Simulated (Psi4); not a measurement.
**Run report: SiNH4ClO, excited-state calculation**

System: SiNH4ClO, SMILES N[SiH](O)Cl.
Method: TDDFT (B3LYP)/cc-pVTZ, RKS (Psi4 1.11).

The geometry comes from this level: PBE0-D4/def2-TZVP.

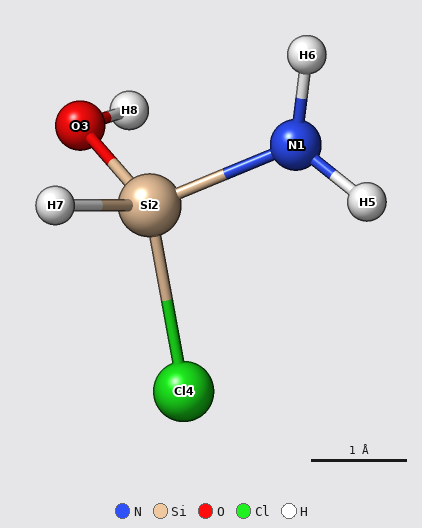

*The structure (ball-and-stick view, seen at a tilt; atoms are numbered from 1 in the order of the input).*

Bond lengths as drawn: Cl–Si 2.06 Å, H–N 1.01 Å, H–O 0.96 Å, H–Si 1.47 Å, N–Si 1.70 Å and O–Si 1.63 Å.

### The input (job.dat)
```python
memory 1.6 GB

molecule system {
  0 1
  N     -0.749800     0.885600    -0.289000
  Si     0.524400    -0.226200    -0.115300
  O      0.551300    -0.861300     1.386900
  Cl     0.173100    -1.641600    -1.566900
  H     -1.217200     0.998000    -1.172700
  H     -0.806900     1.712400     0.283000
  H      1.896700     0.277200    -0.308600
  H     -0.279500    -1.201200     1.726700
  symmetry c1
}

set globals {
  basis                cc-pVTZ
  reference            rks
  puream               true
  scf_type             df
  dft_radial_points    99
  dft_spherical_points 590
  save_jk              true
}

from psi4.driver.procrouting.response.scf_response import tdscf_excitations
energy_value, wavefunction = energy('b3lyp', return_wfn=True)
states = tdscf_excitations(wavefunction, states=2, tda=False)
```

Machine: 1 thread of Intel Xeon @ 2.90GHz (Ice Lake), 16 GiB of memory available, shared host.

Run as:
```bash
psi4 job.dat job.out -n 1
```

### Log
```
Psi4 1.11 release

   => Loading Basis Set <=

    Name: CC-PVTZ
    Role: ORBITAL
    Keyword: BASIS

         ---------------------------------------------------------
                                   SCF
                              RKS Reference
                        1 Threads,   1525 MiB Core
         ---------------------------------------------------------

  ==> Geometry <==

    Molecular point group: c1
    Full point group: C1

    Geometry (in Angstrom), charge = 0, multiplicity = 1:

       Center              X                  Y                   Z               Mass
    ------------   -----------------  -----------------  -----------------  -----------------
         N           -0.941938212427     1.538429326716     0.116768640075    14.003074004430
         SI           0.332261787573     0.426629326716     0.290468640075    27.976926534650
         O            0.359161787573    -0.208470673284     1.792668640075    15.994914619570
         CL          -0.019038212427    -0.988770673284    -1.161131359925    34.968852682000
         H           -1.409338212427     1.650829326716    -0.766931359925     1.007825032230
         H           -0.999038212427     2.365229326716     0.688768640075     1.007825032230
         H            1.704561787573     0.930029326716     0.097168640075     1.007825032230
         H           -0.471638212427    -0.548370673284     2.132468640075     1.007825032230

  Running in c1 symmetry.

  Rotational constants: A =      0.21839  B =      0.11444  C =      0.08350 [cm^-1]
  Rotational constants: A =   6547.11981  B =   3430.81627  C =   2503.36191 [MHz]
  Nuclear repulsion =  228.759091773363366

  Charge       = 0
  Multiplicity = 1
  Electrons    = 50
  Nalpha       = 25
  Nbeta        = 25

  ==> Algorithm <==

  SCF Algorithm Type is DF.
  DIIS enabled.
  MOM disabled.
  Fractional occupation disabled.
  Guess Type is SAD.
  Energy threshold   = 1.00e-06
  Density threshold  = 1.00e-06
  Integral threshold = 1.00e-12

  ==> Primary Basis <==

  Basis Set: CC-PVTZ
    Blend: CC-PVTZ
    Number of shells: 68
    Number of basis functions: 184
    Number of Cartesian functions: 208
    Spherical Harmonics?: true
    Max angular momentum: 3

  ==> DFT Potential <==

   => LibXC <=

    Version 7.1.2

   => Composite Functional: B3LYP <=

    B3LYP Hyb-GGA Exchange-Correlation Functional

    Deriv               =              1
    GGA                 =           TRUE
    Meta                =          FALSE

    Exchange Hybrid     =           TRUE
    MP2 Hybrid          =          FALSE

   => Exchange Functionals <=

    0.0800   Slater exchange
    0.7200         Becke 88

   => Exact (HF) Exchange <=

    0.2000               HF

   => Correlation Functionals <=

    0.1900   Vosko, Wilk & Nusair (VWN5_RPA)
    0.8100   Lee, Yang & Parr

   => LibXC Density Thresholds  <==

    XC_HYB_GGA_XC_B3LYP:  1.00E-15

   => Molecular Quadrature <=

    Radial Scheme          =       TREUTLER
    Pruning Scheme         =           NONE
    Nuclear Scheme         =       TREUTLER

    Blocking Scheme        =         OCTREE
    BS radius alpha        =              1
    Pruning alpha          =              1
    Radial Points          =             99
    Spherical Points       =            590
    Total Points           =         442257
    Total Blocks           =           3175
    Max Points             =            256
    Max Functions          =            184
    Weights Tolerance      =       1.00E-15

   => Loading Basis Set <=

    Name: (CC-PVTZ AUX)
    Role: JKFIT
    Keyword: DF_BASIS_SCF

  ==> Integral Setup <==

  DFHelper Memory: AOs need 0.139 GiB; user supplied 0.139 GiB.
  SCF_SUBTYPE=INCORE selected. In-core MEM_DF algorithm will be used.
  Using in-core AOs.

  ==> MemDFJK: Density-Fitted J/K Matrices <==

    J tasked:                   Yes
    K tasked:                   Yes
    wK tasked:                   No
    Memory [MiB]:               142
    Algorithm:                 Core
    Schwarz Cutoff:           1E-12
    Mask sparsity (%):       0.6439
    Fitting Condition:        1E-10

   => Auxiliary Basis Set <=

  Basis Set: (CC-PVTZ AUX)
    Blend: CC-PVTZ-JKFIT
    Number of shells: 164
    Number of basis functions: 520
    Number of Cartesian functions: 622
    Spherical Harmonics?: true
    Max angular momentum: 4

  Cached 50.0% of DFT collocation blocks in 0.875 [GiB].

  Minimum eigenvalue in the overlap matrix is 1.4963406646E-03.
  Reciprocal condition number of the overlap matrix is 2.4527902842E-04.
    Using symmetric orthogonalization.

  ==> Pre-Iterations <==

  SCF Guess: Superposition of Atomic Densities via on-the-fly atomic UHF (no occupation information).

   -------------------------
    Irrep   Nso     Nmo
   -------------------------
     A        184     184
   -------------------------
    Total     184     184
   -------------------------

  ==> Iterations <==

                           Total Energy        Delta E     RMS |[F,P]|

   @DF-RKS iter SAD:  -881.88897071683243   -8.81889e+02   0.00000e+00
   @DF-RKS iter   1:  -881.89297435749938   -4.00364e-03   5.98403e-03 DIIS/ADIIS
   @DF-RKS iter   2:  -881.23463788489642    6.58336e-01   8.68418e-03 DIIS/ADIIS
   @DF-RKS iter   3:  -882.32720235808551   -1.09256e+00   8.06256e-04 DIIS/ADIIS
   @DF-RKS iter   4:  -882.33390710266110   -6.70474e-03   4.25349e-04 DIIS/ADIIS
   @DF-RKS iter   5:  -882.33604774482239   -2.14064e-03   1.43170e-04 DIIS/ADIIS
   @DF-RKS iter   6:  -882.33631219333131   -2.64449e-04   2.40024e-05 DIIS
   @DF-RKS iter   7:  -882.33631993458653   -7.74126e-06   4.10244e-06 DIIS
   @DF-RKS iter   8:  -882.33632015997466   -2.25388e-07   1.71051e-06 DIIS
   @DF-RKS iter   9:  -882.33632021203380   -5.20591e-08   3.00920e-07 DIIS
  Energy and wave function converged.

  ==> Post-Iterations <==

   Electrons on quadrature grid:
      Ntotal   =   49.9999996993 ; deviation = -3.007e-07

    Orbital Energies [Eh]
    ---------------------

    Doubly Occupied:

       1A   -101.543061     2A    -66.186129     3A    -19.137999
       4A    -14.307073     5A     -9.450714     6A     -7.210693
       7A     -7.206265     8A     -7.206069     9A     -5.324421
      10A     -3.685378    11A     -3.682939    12A     -3.681369
      13A     -1.018814    14A     -0.866641    15A     -0.818626
      16A     -0.573414    17A     -0.511502    18A     -0.492249
      19A     -0.421045    20A     -0.404613    21A     -0.365062
      22A     -0.347784    23A     -0.323444    24A     -0.320716
      25A     -0.281301

    Virtual:

      26A      0.018299    27A      0.038477    28A      0.046703
      29A      0.082479    30A      0.088966    31A      0.097932
      32A      0.127529    33A      0.184798    34A      0.204222
      35A      0.218276    36A      0.243584    37A      0.255309
      38A      0.264164    39A      0.294547    40A      0.330232
      41A      0.338559    42A      0.363420    43A      0.373284
      44A      0.406402    45A      0.411647    46A      0.451075
      47A      0.480527    48A      0.497178    49A      0.523052
      50A      0.538952    51A      0.557753    52A      0.566812
      53A      0.581123    54A      0.588915    55A      0.634085
      56A      0.665391    57A      0.697454    58A      0.706506
      59A      0.744929    60A      0.749896    61A      0.768914
      62A      0.790741    63A      0.850825    64A      0.886609
      65A      0.915862    66A      0.956673    67A      0.968051
      68A      0.995398    69A      1.002579    70A      1.027896
      71A      1.062453    72A      1.117032    73A      1.122928
      74A      1.145778    75A      1.225099    76A      1.236767
      77A      1.253506    78A      1.266966    79A      1.296709
      80A      1.308530    81A      1.346117    82A      1.377175
      83A      1.408636    84A      1.473951    85A      1.504460
      86A      1.529766    87A      1.588183    88A      1.658117
      89A      1.707178    90A      1.736980    91A      1.761334
      92A      1.894151    93A      1.930149    94A      1.937135
      95A      1.944920    96A      1.962764    97A      2.030667
      98A      2.034604    99A      2.074508   100A      2.089717
     101A      2.122159   102A      2.137332   103A      2.194711
     104A      2.208315   105A      2.241848   106A      2.258092
     107A      2.278667   108A      2.282017   109A      2.364689
     110A      2.386164   111A      2.467442   112A      2.496894
     113A      2.594330   114A      2.654811   115A      2.704438
     116A      2.745836   117A      2.851600   118A      3.013638
     119A      3.116155   120A      3.162332   121A      3.212930
     122A      3.232243   123A      3.238235   124A      3.264444
     125A      3.290126   126A      3.354739   127A      3.386742
     128A      3.432882   129A      3.481093   130A      3.528772
     131A      3.590525   132A      3.601907   133A      3.613181
     134A      3.641089   135A      3.714490   136A      3.740957
     137A      3.755212   138A      3.778988   139A      3.856568
     140A      3.899086   141A      3.938765   142A      3.989306
     143A      4.000335   144A      4.030527   145A      4.049794
     146A      4.073523   147A      4.120488   148A      4.159705
     149A      4.182441   150A      4.213120   151A      4.320070
     152A      4.357827   153A      4.389519   154A      4.463810
     155A      4.573307   156A      4.603092   157A      4.727931
     158A      4.762361   159A      4.945414   160A      5.008903
     161A      5.079202   162A      5.148518   163A      5.219348
     164A      5.235474   165A      5.455267   166A      5.475156
     167A      5.515355   168A      5.585942   169A      5.649225
     170A      5.698265   171A      5.707275   172A      5.886610
     173A      6.033510   174A      6.434344   175A      6.528262
     176A      6.571430   177A      6.577734   178A      6.659281
     179A      6.689620   180A      6.797284   181A      7.043058
     182A      7.232157   183A     11.187637   184A     12.018168

    Final Occupation by Irrep:
              A
    DOCC [    25 ]
    NA   [    25 ]
    NB   [    25 ]

  @DF-RKS Final Energy:  -882.33632021203380

   => Energetics <=

    Nuclear Repulsion Energy =            228.7590917733633660
    One-Electron Energy =               -1673.3121486456195726
    Two-Electron Energy =                 615.7122700672622386
    DFT Exchange-Correlation Energy =     -53.4955334070399644
    Empirical Dispersion Energy =           0.0000000000000000
    VV10 Nonlocal Energy =                  0.0000000000000000
    Total Energy =                       -882.3363202120337974

Computation Completed

Properties will be evaluated at   0.000000,   0.000000,   0.000000 [a0]

Properties computed using the SCF density matrix

 Multipole Moments:

 ------------------------------------------------------------------------------------
     Multipole            Electronic (a.u.)      Nuclear  (a.u.)        Total (a.u.)
 ------------------------------------------------------------------------------------

 L = 1.  Multiply by 2.5417464519 to convert [e a0] to [Debye]
 Dipole X            :          0.4190839           -1.0728176           -0.6537337
 Dipole Y            :         -4.2996714            5.0317101            0.7320387
 Dipole Z            :         -2.8433578            3.0944870            0.2511292
 Magnitude           :                                                    1.0130717

 ------------------------------------------------------------------------------------

	total time  =         84 seconds =       1.40 minutes

******************************************************************************************
**********                               WARNING                                **********
**********       The names of excited state variables changed between 1.5       **********
**********     and 1.6. For a quick solution, remove the symmetry specifier     **********
**********   from the variable name. For full details, see 'Notes on Psivars'   **********
**********                        in the documentation.                         **********
******************************************************************************************

         ---------------------------------------------------------
                         TDSCF excitation energies
         ---------------------------------------------------------

  ==> Options <==

     Residual threshold  : 1.0000e-04
     Initial guess       : denominators
     Reference           : RHF
     Solver type         : RPA (Hamiltonian)

  ==> Requested Excitations <==

      2 singlet states with A symmetry

  ==> Seeking the lowest 2 singlet states with A symmetry

                        Generalized Hamiltonian Solver

  ==> Options <==

    Max number of iterations        = 60
    Eigenvector tolerance           = 1.0000e-04
    Max number of expansion vectors = 400

  => Iterations <=
                              Max[D[value]]     Max[|R|]   # vectors
  HamiltonianSolver iter   1:   2.83247e-01  1.33136e-01      8
  HamiltonianSolver iter   2:   3.16841e-03  7.48774e-02     12
  HamiltonianSolver iter   3:   4.89747e-04  2.60899e-02     16
  HamiltonianSolver iter   4:   5.72486e-05  1.01026e-02     20
  HamiltonianSolver iter   5:   8.21127e-06  3.97255e-03     24
  HamiltonianSolver iter   6:   1.31779e-06  1.70757e-03     28
  HamiltonianSolver iter   7:   2.32540e-07  7.11872e-04     32
  HamiltonianSolver iter   8:   3.92391e-08  2.95554e-04     36
  HamiltonianSolver iter   9:   6.49892e-09  1.19135e-04     40
  HamiltonianSolver iter  10:   9.07052e-10  6.07577e-05     42      Converged

******************************************************************************************
**********                               WARNING                                **********
**********  Length-gauge rotatory strengths are **NOT** gauge-origin invariant  **********
******************************************************************************************

                                    Excitation Energy         Total Energy        Oscillator Strength             Rotatory Strength
     #   Sym: GS->ES (Trans)        au              eV              au          au (length)    au (velocity)    au (length)    au (velocity)
    ---- -------------------- --------------- --------------- --------------- --------------- --------------- --------------- ---------------
     1        A->A (1 A)       0.25776         7.01409        -882.07856       0.0392          0.0578          0.0334          0.0408
     2        A->A (1 A)       0.27966         7.60994        -882.05666       0.0122          0.0141         -0.0077         -0.0141

Contributing excitations and de-excitations
Only contributions with abs(coeff) > 1.00e-01 will be printed:

Excited State    1 (1 A):   0.25776 au   176.76 nm f = 0.0392
  Sums of squares: Xssq =  1.000782e+00; Yssq =  7.820933e-04; Xssq - Yssq =  1.000000e+00
     25a  ->  26a     0.965320 (93.184%)
     25a  ->  27a     0.221978 ( 4.927%)
     25a  ->  28a     0.101254 ( 1.025%)

Excited State    2 (1 A):   0.27966 au   162.92 nm f = 0.0122
  Sums of squares: Xssq =  1.000460e+00; Yssq =  4.598580e-04; Xssq - Yssq =  1.000000e+00
     25a  ->  26a     0.103143 ( 1.064%)
     25a  ->  27a    -0.740031 (54.765%)
     25a  ->  28a     0.643417 (41.399%)
     25a  ->  29a     0.108108 ( 1.169%)

******************************************************************************************
**********                               WARNING                                **********
**********       The names of excited state variables changed between 1.5       **********
**********     and 1.6. For a quick solution, remove the symmetry specifier     **********
**********   from the variable name. For full details, see 'Notes on Psivars'   **********
**********                        in the documentation.                         **********
******************************************************************************************

    Psi4 run time: 0:04:16.63
```

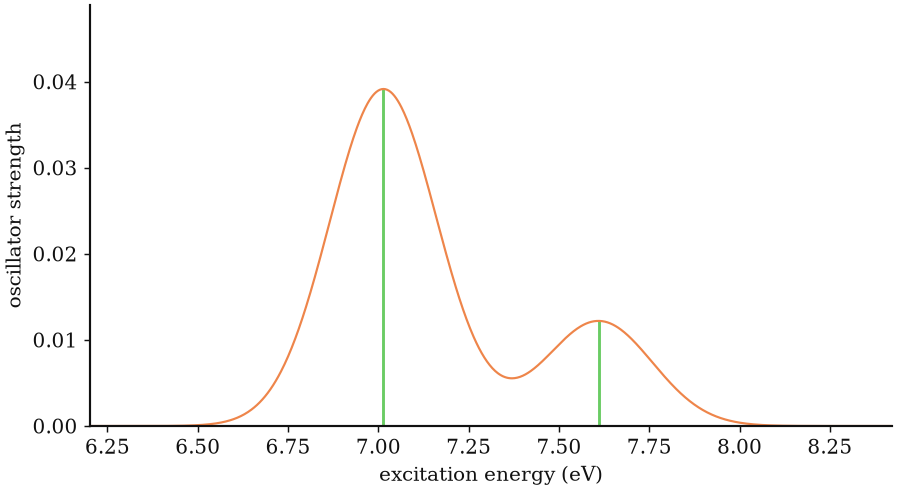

*Computed excitations as sticks (degenerate states added up, dark ones marked on the axis), with a Gaussian envelope of 0.35 eV full width at half maximum, scaled to the tallest.*

Of the 2 states the lowest lies at 7.01 eV (f = 0.039); the strongest line is at 7.01 eV, or 177 nm (f = 0.039).

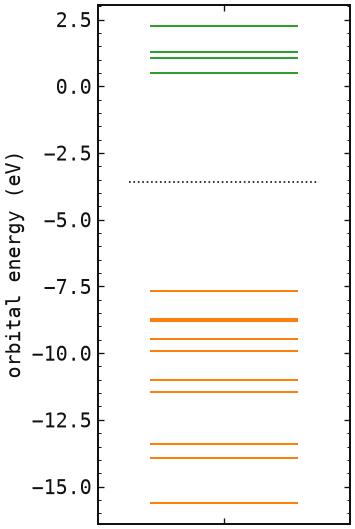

*Orbital energies near the frontier; the dotted line parts filled from empty levels, and levels within 0.02 eV of each other stand side by side.*

Highest filled −7.65 eV, lowest empty 0.50 eV, 8.15 eV apart.

### Key numbers

| quantity | value |
| --- | --- |
| outcome | converged |
| total energy | −882.336320 hartree |
| basis functions | 184 |
| HOMO | −7.65 eV |
| LUMO | 0.50 eV |
| dipole moment | 2.57 D |
| lowest excitation | 7.01 eV |
| wall time | 4.3 min |
| peak memory | 1.4 GiB |
